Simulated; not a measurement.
A series of calculations on BH$_{4}$SOF

Part 1: Relaxation

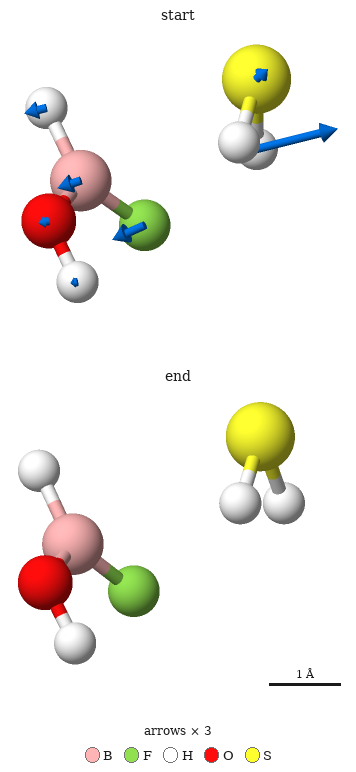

The structure of BH₄SOF before (top) and after (bottom) a relaxation, at one scale. The blue arrows give the displacements, magnified 3 times.

Style: ball-and-stick. Shown from a free direction.

The run was meant to prepare an end point of a later path (reaction) calculation, from a guessed geometry; whether the relaxed structure still is that end point isn't judged here.

The calculation used RKS revPBE-D4/def2-SVP. Settings: no spin polarisation; force threshold 0.03 eV/Å; at most 50 steps.

### Summarise the run.

After 8 geometry steps the energy has fallen by 0.056 eV. The largest force component goes from 0.74 to 0.015 eV/Å. The atom that moves furthest after the best rigid fit is an H atom (0.41 Å). Largest moves by element: H 0.41 Å, F 0.18 Å, B 0.12 Å, S 0.08 Å, O 0.05 Å. Near-neighbour distances that change, for instance: H–S 1.383 → 1.361 Å, B–F 1.343 → 1.355 Å.

Part 2: Relaxation

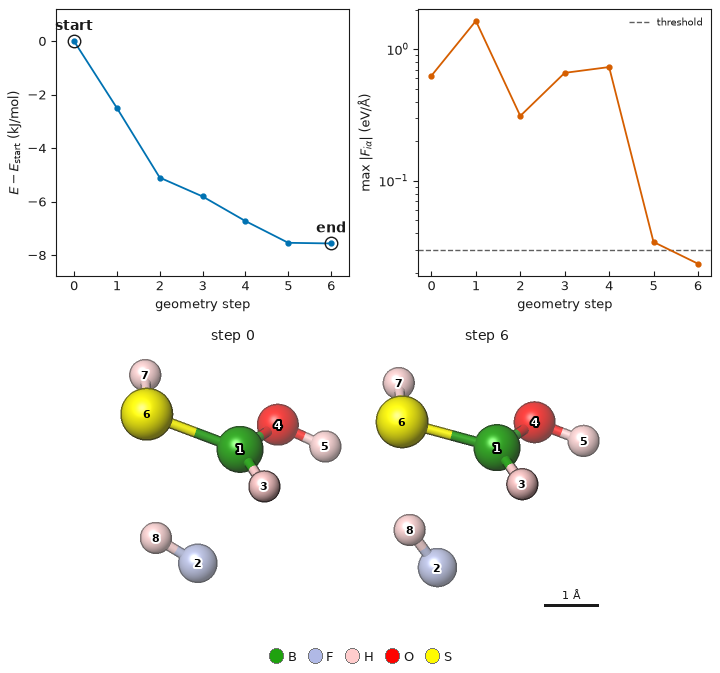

First and last geometry of a relaxation of BH4SOF, with the history of the run. Style: ball-and-stick. Shown face on.

The run was meant to prepare an end point of a later path (reaction) calculation, from a guessed geometry; whether the relaxed structure still is that end point isn't judged here.

Method: RKS revPBE-D4/def2-SVP.

Input file:
```yaml
crystal:
  periodic: [false, false, false]
  atoms:
    - { symbol: B, position_ang: [-0.226695, 0.517099, -0.292013] }
    - { symbol: F, position_ang: [-0.02404, -0.243178, 2.109061] }
    - { symbol: H, position_ang: [0.831753, -0.034416, -0.51241] }
    - { symbol: O, position_ang: [-1.45615, -0.034265, -0.4954] }
    - { symbol: H, position_ang: [-1.393888, -0.982461, -0.709417] }
    - { symbol: S, position_ang: [-0.143919, 2.335599, 0.147958] }
    - { symbol: H, position_ang: [-1.495398, 2.507427, 0.223643] }
    - { symbol: H, position_ang: [-0.002661, 0.689195, 2.146778] }
basis:
  gaussian: { orbitals: def2-SVP }
hamiltonian:
  xc: revpbe
  dispersion: d4
relax:
  f_tol: 0.03
  max_steps: 50
```

Run as
```bash
dft run input.yaml --threads 1 --pin off --max-ram 2048MiB --backend cpu --events-out ev --progress --plain --runs-dir out
```

Question: Did the run converge, and what did it change?

Answer: It converged. The atom that moves furthest after the best rigid fit is F2 (0.29 Å). By element the largest moves are F 0.29 Å, H 0.17 Å, S 0.16 Å, O 0.07 Å, B 0.07 Å. Near-neighbour distances that change, for instance: B1–S6 1.873 → 1.839 Å, F2–H8 0.933 → 0.948 Å. After 6 geometry steps the energy has fallen by 7.56 kJ/mol. Largest force component: 0.63 eV/Å at the start, 0.023 eV/Å at the end. Cost: 12 s on 1 thread of Intel(R) Xeon(R) Platinum 8488C (Sapphire Rapids), on a shared host, peak memory 0.16 GiB.

```
step  E − E(0), kJ/mol  largest force component, eV/Å
   0              0.00                         0.6286
   1             -2.50                         1.6388
   2             -5.10                         0.3108
   3             -5.80                         0.6602
   4             -6.72                         0.7307
   5             -7.54                         0.0343
   6             -7.56                         0.0234
```

Limits of the set-up: the start holds two separate molecules, 2.5 Å apart at their closest, whose relative position is a soft coordinate.

Part 3: Path

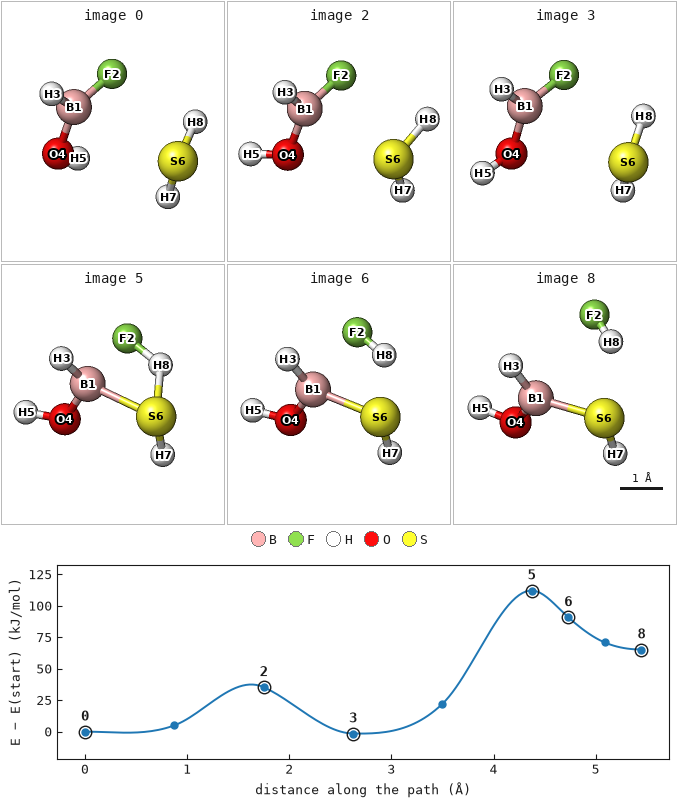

A nudged-elastic-band calculation for BH₄SOF, made up at the start of BH$_{2}$OF and H$_{2}$S. Images are numbered from 0 (start) to 8 (end). A ball-and-stick model, seen at a tilt.

Theory: RKS revPBE-D4/def2-SVP. Set-up: 7 movable images; climbing image; force threshold 0.05 eV/Å; iteration limit 60; starting path through a guess of the saddle point.

What happens along the path, and what is the barrier?

Answer. The highest point, image 5, lies 112.2 kJ/mol above the start and 46.9 kJ/mol above the end; the end is at +65.3 kJ/mol relative to the start. Image 3 lies below both ends, at −1.5 kJ/mol, which points to an intermediate minimum that so few images don't resolve. The profile has 2 maxima (images 2, 5) with a dip at image 3 (−1.5 kJ/mol), so the process runs in steps. The path has more than one stage, and so few images may leave a stage unresolved. Breaking: B1–F2 (1.35 → 1.66 at the top → 2.78 Å), S6–H8 (1.36 → 1.63 at the top → 2.27 Å). Forming: B1–S6 (3.29 → 2.03 at the top → 1.84 Å), F2–H8 (2.69 → 1.19 at the top → 0.95 Å). The band converged in 41 iterations. The largest component of the band force went from 6.8 to 0.029 eV/Å. The climbing image converged on the top of the path. Its vibrational analysis gives one imaginary mode (711i cm⁻¹), as a transition state must have.

Limits of the set-up: the start holds two separate molecules, 2.7 Å apart at their closest, whose relative position is a soft coordinate.
